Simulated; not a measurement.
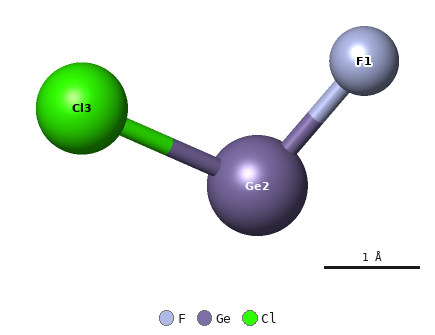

The input geometry (ball-and-stick view, seen at a tilt; atoms are numbered from 1 in the order of the input). Sticks mark near contacts.

**GeClF: frequency calculation**

GeClF, SMILES [F][Ge][Cl], computed with PBE/def2-SVP, RKS.

The geometry was optimised with PBE/def2-SVP. Figures and captions count atoms from 1; the log counts them from 0 in places.

Input:
```yaml
crystal:
  periodic: [false, false, false]
  atoms:
    - symbol: F
      position_ang: [0.104709, 1.453020, 0.206657]
    - symbol: Ge
      position_ang: [-0.764857, 0.037700, -0.411199]
    - symbol: Cl
      position_ang: [0.649348, -1.555519, 0.191443]
basis:
  gaussian: {orbitals: def2-SVP}
hamiltonian: {xc: pbe}
phonons: {temperatures: {t_min: 298.15, t_max: 298.15, t_step: 1}}
```

Machine: 1 thread of Arm Neoverse V2, 112 GiB of memory available, shared host.

Command:
```bash
dft run molecule.yaml --threads 1 --pin off --max-ram 3480MiB --events-out events.jsonl --progress --plain --runs-dir runs
```

What the program printed:
```
Functional definition: PBE
  name "PBE"
  parameter kappa = 0.804
  parameter beta = 0.06672455060314922
  exchange = pbe_x(kappa = kappa, mu = beta*pi^2/3)
  correlation = pbe_c(beta = beta)
694 factors; their error is unknown
mean field evaluation 1: about -71727.8864 eV, gradient 4.0e1 eV
mean field evaluation 2: about -71677.9587 eV, gradient 1.7e2 eV
mean field evaluation 4: about -71730.1301 eV, gradient 1.3e1 eV
mean field evaluation 8: about -71730.5818 eV, gradient 1.1e-1 eV
mean field evaluation 16: about -71730.5265 eV, gradient 2.2e-5 eV
mean field -71730.52648838 eV, -2636.0482277507 hartree, gradient 2.2e-5 eV, S^2 0.000000; 0 other end points of the search recorded, 0 dependent functions left out
the calculation of the forces begins
reference -71730.52651233 eV, -2636.0482286309 hartree; 29, 29 occupied and 35, 35 virtual orbitals, 694 factors
these checks for a lower state are left out or cut short: stability, starts, cluster_reference, orbital_swaps, neighbouring_geometries, increment
694 factors; their error is unknown
mean field -71730.52645833 eV, -2636.0482266467 hartree, gradient 1.1e-6 eV, S^2 0.000000; 0 other end points of the search recorded, 0 dependent functions left out
the calculation of the forces begins
reference -71730.52648228 eV, -2636.0482275267 hartree; 29, 29 occupied and 35, 35 virtual orbitals, 694 factors
these checks for a lower state are left out or cut short: stability, starts, cluster_reference, orbital_swaps, neighbouring_geometries, increment
694 factors; their error is unknown
mean field evaluation 32: about -71730.5265 eV, gradient 2.3e-6 eV
mean field -71730.52645792 eV, -2636.0482266316 hartree, gradient 2.3e-6 eV, S^2 0.000000; 0 other end points of the search recorded, 0 dependent functions left out
the calculation of the forces begins
reference -71730.52648189 eV, -2636.0482275122 hartree; 29, 29 occupied and 35, 35 virtual orbitals, 694 factors
these checks for a lower state are left out or cut short: stability, starts, cluster_reference, orbital_swaps, neighbouring_geometries, increment
694 factors; their error is unknown
mean field -71730.52646315 eV, -2636.0482268236 hartree, gradient 1.7e-6 eV, S^2 0.000000; 0 other end points of the search recorded, 0 dependent functions left out
the calculation of the forces begins
reference -71730.52648711 eV, -2636.0482277041 hartree; 29, 29 occupied and 35, 35 virtual orbitals, 694 factors
these checks for a lower state are left out or cut short: stability, starts, cluster_reference, orbital_swaps, neighbouring_geometries, increment
694 factors; their error is unknown
mean field -71730.52646335 eV, -2636.0482268308 hartree, gradient 1.0e-6 eV, S^2 0.000000; 0 other end points of the search recorded, 0 dependent functions left out
the calculation of the forces begins
reference -71730.52648729 eV, -2636.0482277109 hartree; 29, 29 occupied and 35, 35 virtual orbitals, 694 factors
these checks for a lower state are left out or cut short: stability, starts, cluster_reference, orbital_swaps, neighbouring_geometries, increment
694 factors; their error is unknown
mean field -71730.52642915 eV, -2636.0482255742 hartree, gradient 6.1e-7 eV, S^2 0.000000; 0 other end points of the search recorded, 0 dependent functions left out
the calculation of the forces begins
reference -71730.52645311 eV, -2636.0482264546 hartree; 29, 29 occupied and 35, 35 virtual orbitals, 694 factors
these checks for a lower state are left out or cut short: stability, starts, cluster_reference, orbital_swaps, neighbouring_geometries, increment
694 factors; their error is unknown
mean field -71730.52642963 eV, -2636.0482255917 hartree, gradient 1.8e-6 eV, S^2 0.000000; 0 other end points of the search recorded, 0 dependent functions left out
the calculation of the forces begins
reference -71730.52645357 eV, -2636.0482264718 hartree; 29, 29 occupied and 35, 35 virtual orbitals, 694 factors
these checks for a lower state are left out or cut short: stability, starts, cluster_reference, orbital_swaps, neighbouring_geometries, increment
694 factors; their error is unknown
mean field evaluation 64: about -71730.5265 eV, gradient 6.0e-5 eV
mean field -71730.52645538 eV, -2636.0482265380 hartree, gradient 5.6e-7 eV, S^2 0.000000; 0 other end points of the search recorded, 0 dependent functions left out
the calculation of the forces begins
reference -71730.52647932 eV, -2636.0482274180 hartree; 29, 29 occupied and 35, 35 virtual orbitals, 694 factors
these checks for a lower state are left out or cut short: stability, starts, cluster_reference, orbital_swaps, neighbouring_geometries, increment
694 factors; their error is unknown
mean field -71730.52645505 eV, -2636.0482265260 hartree, gradient 6.8e-7 eV, S^2 0.000000; 0 other end points of the search recorded, 0 dependent functions left out
the calculation of the forces begins
reference -71730.52647901 eV, -2636.0482274066 hartree; 29, 29 occupied and 35, 35 virtual orbitals, 694 factors
these checks for a lower state are left out or cut short: stability, starts, cluster_reference, orbital_swaps, neighbouring_geometries, increment
694 factors; their error is unknown
mean field -71730.52646706 eV, -2636.0482269672 hartree, gradient 2.9e-6 eV, S^2 0.000000; 0 other end points of the search recorded, 0 dependent functions left out
the calculation of the forces begins
reference -71730.52649101 eV, -2636.0482278476 hartree; 29, 29 occupied and 35, 35 virtual orbitals, 694 factors
these checks for a lower state are left out or cut short: stability, starts, cluster_reference, orbital_swaps, neighbouring_geometries, increment
694 factors; their error is unknown
mean field -71730.52646702 eV, -2636.0482269657 hartree, gradient 1.5e-6 eV, S^2 0.000000; 0 other end points of the search recorded, 0 dependent functions left out
the calculation of the forces begins
reference -71730.52649097 eV, -2636.0482278459 hartree; 29, 29 occupied and 35, 35 virtual orbitals, 694 factors
these checks for a lower state are left out or cut short: stability, starts, cluster_reference, orbital_swaps, neighbouring_geometries, increment
694 factors; their error is unknown
mean field -71730.52647689 eV, -2636.0482273287 hartree, gradient 1.2e-6 eV, S^2 0.000000; 0 other end points of the search recorded, 0 dependent functions left out
the calculation of the forces begins
reference -71730.52650085 eV, -2636.0482282091 hartree; 29, 29 occupied and 35, 35 virtual orbitals, 694 factors
these checks for a lower state are left out or cut short: stability, starts, cluster_reference, orbital_swaps, neighbouring_geometries, increment
694 factors; their error is unknown
mean field evaluation 96: about -71730.5802 eV, gradient 8.2e-2 eV
mean field -71730.52647702 eV, -2636.0482273335 hartree, gradient 9.7e-7 eV, S^2 0.000000; 0 other end points of the search recorded, 0 dependent functions left out
the calculation of the forces begins
reference -71730.52650098 eV, -2636.0482282137 hartree; 29, 29 occupied and 35, 35 virtual orbitals, 694 factors
Total energy: -71730.52651233 eV, -2636.0482286309 hartree
Atom 0 at     0.104709     1.453020     0.206657 Å, force     0.000049     0.000030     0.000030 eV/Å
Atom 1 at    -0.764857     0.037700    -0.411199 Å, force    -0.000043    -0.000069    -0.000030 eV/Å
Atom 2 at     0.649348    -1.555519     0.191443 Å, force    -0.000007     0.000040     0.000000 eV/Å
Dipole moment:    -0.365090    -0.023533    -0.200479 e Å
Vibrations: 192.33 390.39 661.43 cm⁻¹, zero-point energy 0.077128 eV
```

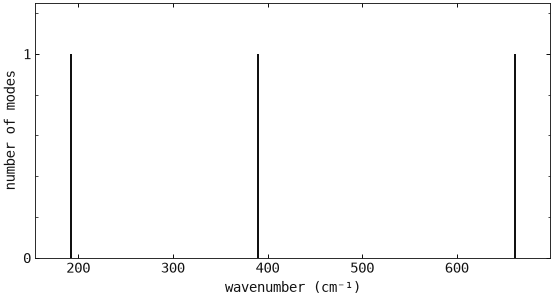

Harmonic vibrational wavenumbers from the force constants; neighbouring modes closer than 3 cm⁻¹ are counted in one stick. 3 modes from 192 to 661 cm⁻¹, none imaginary.

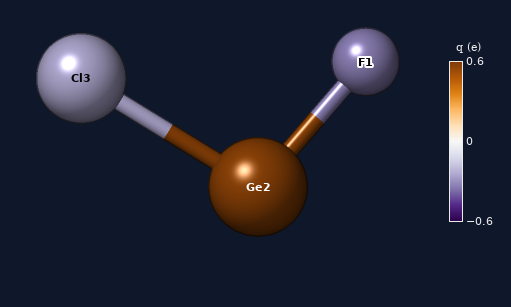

Mulliken charges, as the colour of each atom (ball-and-stick view, seen on its broad side; atoms are numbered from 1 in the order of the input; Mulliken charges depend strongly on the basis). By element: F −0.33, Ge +0.57 and Cl −0.24 e.

Summary:

| quantity | value |
| --- | --- |
| outcome | converged |
| total energy | −2636.048229 hartree |
| basis functions | 64 |
| largest force | 0.000 eV/Å |
| zero-point energy | 0.002834 hartree |
| dipole moment | 2.00 D |
| wavenumbers, lowest and highest | 192 and 661 cm⁻¹ |
| wall time | 9.9 s |
| peak memory | 0.096 GiB |
